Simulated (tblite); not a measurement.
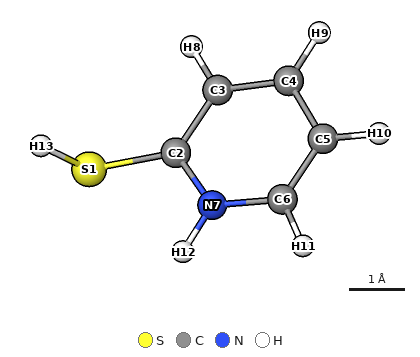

Fig. 1: The structure as given in the input (ball-and-stick view, seen at a tilt; atoms are numbered from 1 in the order of the input).

Geometry relaxation of C₅H₆NS (charge +1)

The run: geometry relaxation of C₅H₆NS, charge +1. Method and program: GFN2-xTB geometry optimisation, gas phase (tblite 0.8.0).

Output:
```
step      E/eV     max force
  0    -529.83919    3.697
  1    -530.07134    0.867
  2    -530.11271    0.584
  3    -530.13672    0.532
  4    -530.15218    0.467
  5    -530.16925    0.338
  6    -530.18065    0.264
  7    -530.18801    0.273
  8    -530.19348    0.192
  9    -530.19795    0.148
 10    -530.20047    0.103
 11    -530.20199    0.085
 12    -530.20329    0.083
 13    -530.20442    0.076
 14    -530.20521    0.075
 15    -530.20585    0.083
 16    -530.20688    0.101
 17    -530.20904    0.137
 18    -530.21317    0.217
 19    -530.21762    0.276
 20    -530.22354    0.237
 21    -530.23338    0.290
 22    -530.24185    0.387
 23    -530.25692    0.595
 24    -530.25617    1.090
 25    -530.30655    0.387
 26    -530.33856    0.316
 27    -530.36952    0.569
 28    -530.39259    0.480
 29    -530.44317    0.341
 30    -530.47064    0.472
 31    -530.49180    0.500
 32    -530.45103    1.315
 33    -530.51397    0.280
 34    -530.52074    0.180
 35    -530.53112    0.192
 36    -530.53500    0.175
 37    -530.54637    0.191
 38    -530.55199    0.170
 39    -530.55644    0.191
 40    -530.56075    0.222
 41    -530.56590    0.216
 42    -530.57047    0.184
 43    -530.57414    0.229
 44    -530.57746    0.219
 45    -530.58096    0.167
 46    -530.58484    0.138
 47    -530.58757    0.108
 48    -530.58976    0.136
 49    -530.59271    0.128
 50    -530.59560    0.107
 51    -530.59726    0.071
 52    -530.59782    0.059
 53    -530.59805    0.051
 54    -530.59836    0.049
 55    -530.59887    0.048
 56    -530.59938    0.041
 57    -530.59971    0.030
 58    -530.59988    0.025
 59    -530.59999    0.024
 60    -530.60008    0.023
 61    -530.60014    0.018
 62    -530.60018    0.015
 63    -530.60021    0.015
 64    -530.60024    0.016
 65    -530.60026    0.013
 66    -530.60027    0.009
```

Trajectory as extended XYZ (Å, eV, eV/Å), 17 of the 67 frames kept, from step=0 to step=66:
```
13
Properties=species:S:1:pos:R:3:forces:R:3 step=0 energy=-529.83919
S     3.0563    0.1782   -0.0207    2.4670   0.0420   0.7690
C     1.3697    0.1419   -0.0329   -3.5500  -0.7520  -0.7070
C     0.5189    1.2610   -0.0171    0.5200   0.5050  -0.1830
C    -0.8621    1.1379   -0.0354   -0.1980  -1.7510   0.4370
C    -1.4598   -0.1710    0.0126   -0.0950   1.7140  -0.3070
C    -0.6350   -1.2509    0.0026    1.4610  -0.4990   0.1820
N     0.7197   -1.0752   -0.0051    0.0180   0.5300  -0.1000
H     0.9853    2.2600   -0.0276   -0.2930  -0.5940   0.0050
H    -1.4883    2.0041   -0.0242   -0.1640   0.2700  -0.0610
H    -2.5469   -0.3042    0.0110    0.5560   0.1730   0.0150
H    -0.9863   -2.2850    0.0171    0.1140   0.3850   0.0200
H     1.3285   -1.8954    0.0132   -0.1050  -0.0150  -0.0290
H     3.5299    0.1433   -1.2840   -0.7310  -0.0080  -0.0410
13
Properties=species:S:1:pos:R:3:forces:R:3 step=4 energy=-530.15218
S     3.1210    0.1744    0.0248   -0.3190  -0.0670   0.0080
C     1.3086    0.1289   -0.0713    0.2720   0.0140   0.0340
C     0.5096    1.2631   -0.0338    0.2220  -0.0810  -0.1070
C    -0.8719    1.1185   -0.0129    0.0880  -0.0310  -0.0740
C    -1.4415   -0.1524   -0.0025   -0.0180   0.1080   0.0380
C    -0.6090   -1.2485    0.0113    0.1620  -0.0030  -0.0670
N     0.7178   -1.0778   -0.0155    0.1850   0.1000  -0.1030
H     0.9753    2.2387   -0.0286   -0.0420  -0.0540  -0.0360
H    -1.4885    1.9994   -0.0253   -0.1410   0.0940   0.0670
H    -2.5110   -0.2892    0.0111   -0.0080   0.0360  -0.0070
H    -0.9780   -2.2611    0.0208   -0.0440  -0.0740   0.0580
H     1.3275   -1.8935    0.0109    0.0620  -0.0700  -0.0150
H     3.4699    0.1441   -1.2795   -0.4190   0.0280   0.2040
13
Properties=species:S:1:pos:R:3:forces:R:3 step=8 energy=-530.19348
S     3.1014    0.1604    0.0561    0.0840  -0.0210   0.0830
C     1.3261    0.1273   -0.0790   -0.1370  -0.0310   0.1310
C     0.5231    1.2548   -0.0579   -0.0590   0.1180   0.0310
C    -0.8603    1.1247   -0.0212   -0.0240  -0.0150  -0.0950
C    -1.4246   -0.1465   -0.0033   -0.0010  -0.0390  -0.0290
C    -0.5875   -1.2443    0.0010   -0.1070  -0.0300  -0.0470
N     0.7392   -1.0801   -0.0362   -0.1020  -0.0720   0.0350
H     0.9732    2.2309   -0.0383    0.1330   0.1130  -0.0660
H    -1.4982    1.9997   -0.0122    0.1230  -0.0510   0.0300
H    -2.4961   -0.2771    0.0115    0.0450  -0.0270   0.0360
H    -0.9740   -2.2536    0.0329    0.0540   0.0040   0.0020
H     1.3411   -1.9026    0.0057    0.0660   0.0000  -0.0300
H     3.3666    0.1511   -1.2498   -0.0760   0.0510  -0.0810
13
Properties=species:S:1:pos:R:3:forces:R:3 step=12 energy=-530.20329
S     3.0996    0.1515    0.0691   -0.0270  -0.0380  -0.0500
C     1.3176    0.1256   -0.0588    0.0390   0.0100   0.0130
C     0.5261    1.2640   -0.0594    0.0470  -0.0350   0.0160
C    -0.8560    1.1234   -0.0354    0.0310   0.0070   0.0430
C    -1.4213   -0.1480   -0.0099    0.0070   0.0030  -0.0240
C    -0.5921   -1.2494   -0.0079    0.0500  -0.0120   0.0220
N     0.7351   -1.0852   -0.0341    0.0090   0.0500   0.0540
H     0.9906    2.2402   -0.0519   -0.0090  -0.0780  -0.0260
H    -1.4871    1.9978   -0.0059   -0.0120   0.0390  -0.0420
H    -2.4905   -0.2787    0.0175   -0.0340  -0.0040   0.0050
H    -0.9694   -2.2589    0.0352   -0.0320  -0.0580  -0.0340
H     1.3508   -1.9010   -0.0004   -0.0390   0.0510   0.0000
H     3.3263    0.1633   -1.2486   -0.0280   0.0660   0.0220
13
Properties=species:S:1:pos:R:3:forces:R:3 step=16 energy=-530.20688
S     3.0985    0.1374    0.0676    0.0420  -0.0460   0.0200
C     1.3202    0.1253   -0.0472   -0.0090  -0.0410   0.0000
C     0.5310    1.2614   -0.0558   -0.0500   0.0070  -0.0080
C    -0.8515    1.1232   -0.0328   -0.0300  -0.0130  -0.0130
C    -1.4200   -0.1490   -0.0143   -0.0250   0.0040   0.0750
C    -0.5922   -1.2535   -0.0058   -0.0440   0.0280   0.0190
N     0.7333   -1.0815   -0.0207   -0.0240  -0.0550  -0.0100
H     0.9993    2.2320   -0.0636    0.0110   0.0450   0.0060
H    -1.4808    2.0018   -0.0141    0.0210  -0.0330  -0.0260
H    -2.4910   -0.2796    0.0196    0.0300   0.0190  -0.0340
H    -0.9709   -2.2672    0.0268    0.0280   0.0780  -0.0230
H     1.3494   -1.8929   -0.0013    0.0410  -0.0810   0.0430
H     3.3046    0.1871   -1.2490    0.0080   0.0890  -0.0470
13
Properties=species:S:1:pos:R:3:forces:R:3 step=21 energy=-530.23338
S     3.1096    0.0227    0.0177   -0.1040  -0.0050  -0.1070
C     1.3303    0.0929    0.0054   -0.0290   0.0000  -0.0680
C     0.5460    1.2384   -0.0426    0.1280  -0.0120  -0.0640
C    -0.8382    1.1178   -0.0228    0.1220   0.0220  -0.0530
C    -1.4276   -0.1446    0.0298    0.1240   0.0040  -0.2280
C    -0.6045   -1.2498    0.0301    0.0950  -0.0780  -0.0040
N     0.7253   -1.1050    0.0436    0.0230   0.0260  -0.0550
H     1.0282    2.2032   -0.1097   -0.0590  -0.0250   0.0510
H    -1.4486    2.0048   -0.0876   -0.0370   0.0260   0.0910
H    -2.4987   -0.2681   -0.0024    0.0250   0.0260   0.0740
H    -0.9736   -2.2571   -0.0375   -0.1650  -0.1640   0.1730
H     1.3493   -1.9161    0.0441   -0.1850  -0.0180   0.0680
H     3.2325    0.4054   -1.2586    0.0620   0.1980   0.1220
13
Properties=species:S:1:pos:R:3:forces:R:3 step=25 energy=-530.30655
S     3.1039   -0.0612   -0.0706   -0.1390   0.1580  -0.2460
C     1.3391    0.0560    0.0127   -0.0090  -0.0040  -0.3260
C     0.5677    1.2206   -0.0595    0.2140  -0.0520   0.0570
C    -0.8133    1.1160   -0.0348    0.1410   0.0360  -0.1340
C    -1.4069   -0.1422    0.0148   -0.1260  -0.0350  -0.0140
C    -0.6166   -1.2639    0.0607    0.1380  -0.0560  -0.2610
N     0.7163   -1.1388    0.0609    0.0020   0.0810   0.1820
H     1.0333    2.1978   -0.1173    0.0600  -0.2250   0.0020
H    -1.4304    1.9992   -0.1157    0.0590   0.0020   0.1040
H    -2.4745   -0.2424   -0.0082   -0.2070  -0.0250   0.0150
H    -1.0135   -2.2614   -0.0293   -0.0880  -0.0930   0.2830
H     1.3077   -1.9721    0.1129   -0.0860   0.1080  -0.0310
H     3.2172    0.6372   -1.2171    0.0410   0.1040   0.3700
13
Properties=species:S:1:pos:R:3:forces:R:3 step=29 energy=-530.44317
S     3.0828   -0.1103   -0.2440    0.0290   0.0820  -0.1750
C     1.3493   -0.0026   -0.0890    0.0170  -0.0830   0.1720
C     0.6062    1.1858   -0.1015   -0.1160  -0.1350  -0.1720
C    -0.7701    1.0987   -0.0894   -0.1030  -0.0160   0.1720
C    -1.3976   -0.1476   -0.0375   -0.1060   0.0260  -0.0130
C    -0.6396   -1.2852    0.0394   -0.0150  -0.0020   0.3180
N     0.6986   -1.1813    0.0756   -0.0500   0.0890  -0.2950
H     1.0651    2.1642   -0.1028    0.2080  -0.2070  -0.1410
H    -1.3882    1.9827   -0.0914    0.1000   0.1030  -0.0120
H    -2.4667   -0.2066   -0.0119   -0.2480  -0.0590  -0.1170
H    -1.0859   -2.2712    0.1084    0.1610   0.1220   0.0540
H     1.2335   -2.0389    0.2006    0.1740   0.1190  -0.1270
H     3.2427    0.9570   -1.0469   -0.0510  -0.0380   0.3350
13
Properties=species:S:1:pos:R:3:forces:R:3 step=33 energy=-530.51397
S     3.0833   -0.1155   -0.3185   -0.1500   0.0240  -0.0650
C     1.3561   -0.0343   -0.1290   -0.0650   0.0740   0.1050
C     0.6086    1.1492   -0.1414    0.0600   0.0230   0.0060
C    -0.7677    1.0846   -0.0928    0.0590   0.1220  -0.0030
C    -1.4224   -0.1490   -0.0452    0.1080   0.0060   0.0420
C    -0.6525   -1.2782    0.0527    0.0880   0.0580   0.2590
N     0.6900   -1.1920    0.0561    0.0410  -0.1030  -0.1420
H     1.1240    2.0990   -0.1341   -0.0720  -0.0360  -0.1690
H    -1.3460    1.9911   -0.0799   -0.0510   0.1510  -0.0250
H    -2.4980   -0.2010   -0.0341    0.0060  -0.0570  -0.0380
H    -1.0800   -2.2538    0.1840   -0.0630  -0.2230  -0.0110
H     1.2443   -2.0340    0.2009   -0.0500  -0.0360  -0.1300
H     3.1901    1.0785   -0.9092    0.0900  -0.0030   0.1710
13
Properties=species:S:1:pos:R:3:forces:R:3 step=37 energy=-530.54637
S     3.0601   -0.1158   -0.3742    0.0500  -0.0760   0.0020
C     1.3445   -0.0456   -0.1423    0.0140  -0.0280  -0.0580
C     0.6076    1.1413   -0.1536   -0.0120   0.0380  -0.0260
C    -0.7675    1.0963   -0.0995   -0.0290  -0.0580   0.0920
C    -1.4170   -0.1458   -0.0268   -0.0280   0.0260   0.0490
C    -0.6568   -1.2818    0.0998   -0.0240  -0.0740  -0.1460
N     0.6854   -1.2103    0.0326    0.0140   0.0850   0.1710
H     1.1403    2.0767   -0.1894   -0.0580   0.1020  -0.0820
H    -1.3310    2.0190   -0.0833   -0.0220  -0.1030  -0.0930
H    -2.4946   -0.2098   -0.0507    0.0790   0.0110   0.1030
H    -1.0853   -2.2692    0.2269    0.0200   0.1530  -0.0040
H     1.2384   -2.0532    0.1681   -0.0130  -0.0460  -0.1250
H     3.2057    1.1427   -0.7982    0.0090  -0.0290   0.1170
13
Properties=species:S:1:pos:R:3:forces:R:3 step=41 energy=-530.56590
S     3.0538   -0.1325   -0.3894    0.0360   0.0220  -0.0090
C     1.3411   -0.0468   -0.1549    0.0690   0.0390   0.1150
C     0.6063    1.1453   -0.1647    0.0500  -0.0180  -0.0630
C    -0.7674    1.0983   -0.0842    0.0580  -0.0230  -0.0810
C    -1.4095   -0.1432    0.0033    0.0050  -0.0300  -0.0490
C    -0.6531   -1.2825    0.1030    0.0390   0.1030   0.0710
N     0.6884   -1.2091    0.0511   -0.0150  -0.0190  -0.1590
H     1.1287    2.0858   -0.2533   -0.0500  -0.0110  -0.0180
H    -1.3345    2.0167   -0.1098   -0.0440  -0.0580   0.0050
H    -2.4798   -0.2151   -0.0327   -0.1560   0.0290   0.1470
H    -1.0855   -2.2593    0.2415   -0.0470  -0.0670  -0.0320
H     1.2337   -2.0682    0.1061   -0.0090   0.0700   0.0040
H     3.2078    1.1552   -0.7065    0.0650  -0.0370   0.0680
13
Properties=species:S:1:pos:R:3:forces:R:3 step=45 energy=-530.58096
S     3.0593   -0.1422   -0.4118    0.0360  -0.0300   0.0720
C     1.3496   -0.0423   -0.1590   -0.0530  -0.0250  -0.1480
C     0.6095    1.1454   -0.1921   -0.0830  -0.0010   0.0610
C    -0.7641    1.0904   -0.0945   -0.0870  -0.0110  -0.1130
C    -1.4175   -0.1442    0.0136   -0.0210   0.0160   0.1000
C    -0.6539   -1.2772    0.1161   -0.0370  -0.0980  -0.0620
N     0.6864   -1.2058    0.0228   -0.0170   0.0310   0.0010
H     1.1087    2.0957   -0.3017    0.0270  -0.0430   0.0100
H    -1.3456    1.9980   -0.1224    0.0090   0.0510  -0.0290
H    -2.4961   -0.2119    0.0210    0.1210   0.0500   0.1030
H    -1.0939   -2.2537    0.2658    0.0790   0.0230  -0.0580
H     1.2249   -2.0693    0.0551    0.0250   0.0500   0.0370
H     3.2627    1.1619   -0.6036    0.0010  -0.0130   0.0250
13
Properties=species:S:1:pos:R:3:forces:R:3 step=50 energy=-530.59560
S     3.0627   -0.1628   -0.3818   -0.0790   0.0640   0.0340
C     1.3422   -0.0364   -0.1985    0.0030   0.0070   0.0390
C     0.5959    1.1480   -0.2256    0.0420   0.0110  -0.0860
C    -0.7769    1.0893   -0.1188    0.0200   0.0110   0.0560
C    -1.4165   -0.1436    0.0479    0.0060  -0.0010  -0.0090
C    -0.6518   -1.2797    0.1064   -0.0180   0.0640   0.0220
N     0.6830   -1.1993   -0.0169   -0.0160  -0.0290  -0.0570
H     1.0905    2.0977   -0.3514    0.0460  -0.0060  -0.0020
H    -1.3633    1.9944   -0.1511    0.0270   0.0280  -0.0180
H    -2.4879   -0.1954    0.1263   -0.0580  -0.0430   0.0340
H    -1.0756   -2.2576    0.2606   -0.0270  -0.0870  -0.0250
H     1.2338   -2.0532    0.0033    0.0170  -0.0570   0.0280
H     3.2939    1.1434   -0.4908    0.0370   0.0380  -0.0170
13
Properties=species:S:1:pos:R:3:forces:R:3 step=54 energy=-530.59836
S     3.0570   -0.1561   -0.3744    0.0350   0.0240   0.0250
C     1.3384   -0.0368   -0.1953    0.0060  -0.0100  -0.0120
C     0.5958    1.1486   -0.2313   -0.0060  -0.0110   0.0080
C    -0.7768    1.0911   -0.1161   -0.0060  -0.0050  -0.0040
C    -1.4189   -0.1429    0.0494   -0.0050  -0.0020   0.0130
C    -0.6555   -1.2808    0.1056    0.0010  -0.0120  -0.0110
N     0.6802   -1.2022   -0.0212    0.0070   0.0000   0.0090
H     1.0998    2.0950   -0.3476    0.0000  -0.0080  -0.0260
H    -1.3578    2.0001   -0.1554    0.0060  -0.0070   0.0080
H    -2.4919   -0.1991    0.1350    0.0240  -0.0060   0.0140
H    -1.0750   -2.2659    0.2488   -0.0190   0.0350  -0.0170
H     1.2353   -2.0547    0.0139   -0.0300  -0.0060  -0.0030
H     3.2992    1.1483   -0.5019   -0.0130   0.0090  -0.0040
13
Properties=species:S:1:pos:R:3:forces:R:3 step=58 energy=-530.59988
S     3.0621   -0.1466   -0.3557    0.0070   0.0030   0.0130
C     1.3404   -0.0394   -0.1993    0.0030  -0.0190   0.0040
C     0.5967    1.1452   -0.2426    0.0080  -0.0130   0.0040
C    -0.7749    1.0900   -0.1178    0.0040   0.0100  -0.0010
C    -1.4161   -0.1422    0.0604   -0.0040   0.0110  -0.0160
C    -0.6543   -1.2807    0.1022   -0.0130   0.0060   0.0020
N     0.6810   -1.2044   -0.0279   -0.0050  -0.0160   0.0080
H     1.1029    2.0890   -0.3718   -0.0180  -0.0040  -0.0140
H    -1.3538    1.9994   -0.1602   -0.0120   0.0110   0.0150
H    -2.4867   -0.2023    0.1613   -0.0090   0.0200   0.0000
H    -1.0827   -2.2621    0.2365    0.0090  -0.0130   0.0020
H     1.2277   -2.0615    0.0067    0.0220  -0.0080  -0.0100
H     3.2875    1.1604   -0.4821    0.0080   0.0140  -0.0080
13
Properties=species:S:1:pos:R:3:forces:R:3 step=62 energy=-530.60018
S     3.0639   -0.1434   -0.3507   -0.0050  -0.0060   0.0100
C     1.3411   -0.0424   -0.1978   -0.0030   0.0100   0.0010
C     0.5977    1.1427   -0.2425   -0.0100   0.0030  -0.0060
C    -0.7739    1.0910   -0.1178   -0.0060  -0.0090   0.0040
C    -1.4161   -0.1411    0.0585   -0.0010  -0.0100   0.0060
C    -0.6553   -1.2807    0.1014    0.0050  -0.0070  -0.0040
N     0.6810   -1.2071   -0.0265    0.0050   0.0050  -0.0010
H     1.1022    2.0866   -0.3754    0.0020  -0.0020  -0.0050
H    -1.3534    2.0009   -0.1570    0.0100  -0.0050   0.0070
H    -2.4870   -0.1995    0.1614    0.0020   0.0130  -0.0070
H    -1.0830   -2.2630    0.2342    0.0000   0.0020   0.0030
H     1.2295   -2.0637    0.0070   -0.0050   0.0010  -0.0030
H     3.2833    1.1642   -0.4855    0.0060   0.0050  -0.0040
13
Properties=species:S:1:pos:R:3:forces:R:3 step=66 energy=-530.60027
S     3.0638   -0.1426   -0.3463    0.0020  -0.0070   0.0060
C     1.3408   -0.0417   -0.1974    0.0010  -0.0020  -0.0040
C     0.5967    1.1426   -0.2438    0.0050   0.0000  -0.0020
C    -0.7745    1.0900   -0.1171    0.0040   0.0020   0.0010
C    -1.4163   -0.1420    0.0594    0.0000   0.0040   0.0020
C    -0.6550   -1.2815    0.1005   -0.0050   0.0020   0.0030
N     0.6813   -1.2070   -0.0268   -0.0050   0.0010  -0.0030
H     1.1012    2.0861   -0.3788    0.0000   0.0040  -0.0020
H    -1.3526    2.0006   -0.1548   -0.0030  -0.0020   0.0040
H    -2.4872   -0.1966    0.1623   -0.0010  -0.0070  -0.0040
H    -1.0828   -2.2636    0.2333    0.0020  -0.0020   0.0000
H     1.2294   -2.0639    0.0049   -0.0010   0.0040   0.0000
H     3.2850    1.1643   -0.4859    0.0010   0.0040  -0.0020
```

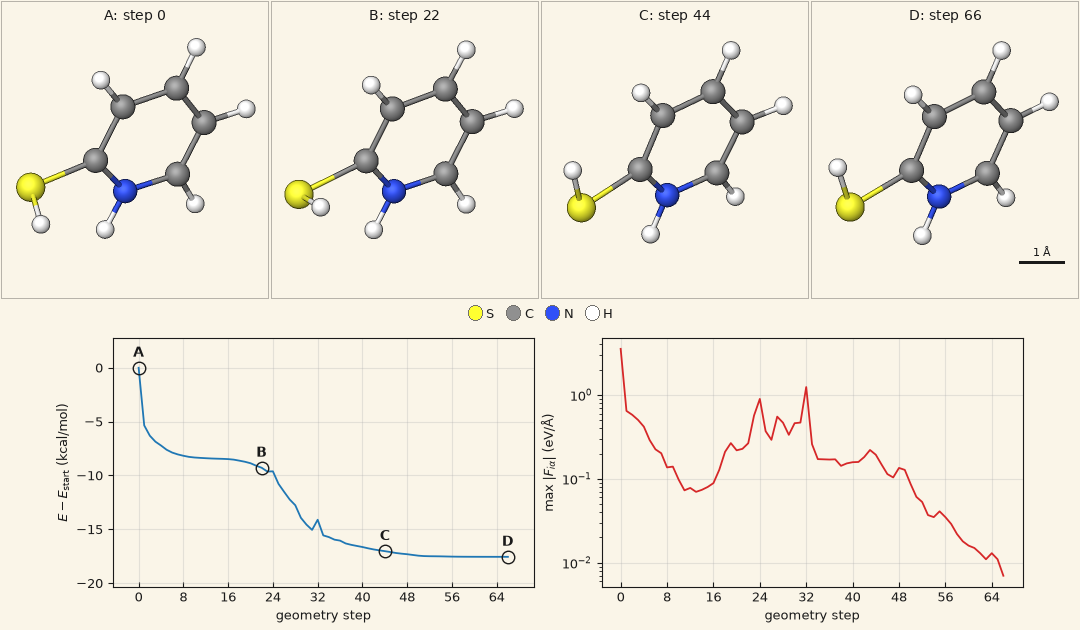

Fig. 2: Frames of the relaxation (ball-and-stick view, seen at a tilt) above the curves, on which the letters mark them (steps are counted from 0).

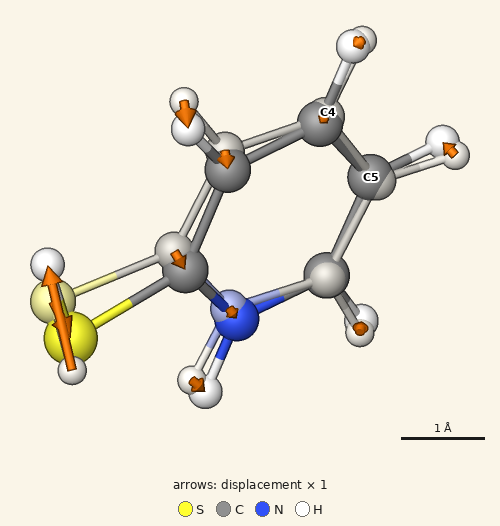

Fig. 3: Start (faint) and end (solid) with the displacements as orange arrows, at true length (ball-and-stick view, seen at a tilt). The two geometries are laid on each other by the best rigid fit. The energy falls by 17.6 kcal/mol in 66 geometry steps. Largest force component: 3.5 eV/Å at the start, 0.007 eV/Å at the end. The largest move after the best rigid fit is that of H13, 1.31 Å. Largest moves by element: H 1.31 Å, S 0.50 Å, C 0.26 Å, N 0.16 Å. Among the contacts that change: S1–C2 1.687 → 1.732 Å, C4–C5 1.440 → 1.400 Å, C2–N7 1.380 → 1.350 Å, C3–H8 1.103 → 1.078 Å. Among the angles that change: C2–S1–H13 110.1° → 96.7°, C3–C2–N7 114.6° → 118.4°, S1–C2–N7 119.3° → 116.5°. (Atoms are counted from 1 in the order of the input.)

This output came from the following input.

The input:
```
{"job": {"kind": "relax", "xc": "GFN2-xTB", "basis": "xTB"}, "charge": 1, "multiplicity": 1}
S      3.056300     0.178200    -0.020700
C      1.369700     0.141900    -0.032900
C      0.518900     1.261000    -0.017100
C     -0.862100     1.137900    -0.035400
C     -1.459800    -0.171000     0.012600
C     -0.635000    -1.250900     0.002600
N      0.719700    -1.075200    -0.005100
H      0.985300     2.260000    -0.027600
H     -1.488300     2.004100    -0.024200
H     -2.546900    -0.304200     0.011000
H     -0.986300    -2.285000     0.017100
H      1.328500    -1.895400     0.013200
H      3.529900     0.143300    -1.284000
```

The first line tells a small driver script what to run in tblite; the rest is the geometry in Å.

Launched with:
```bash
OMP_NUM_THREADS=1 python <driver script> task.json out
```

Results in brief:

- outcome: converged
- total energy: −530.6003 eV
- hardware: 1 CPU thread, shared host
- wall time: 0.92 s
- peak memory: 0.55 GiB

Hardware: one thread of Arm Neoverse N1. The machine was shared with other jobs.
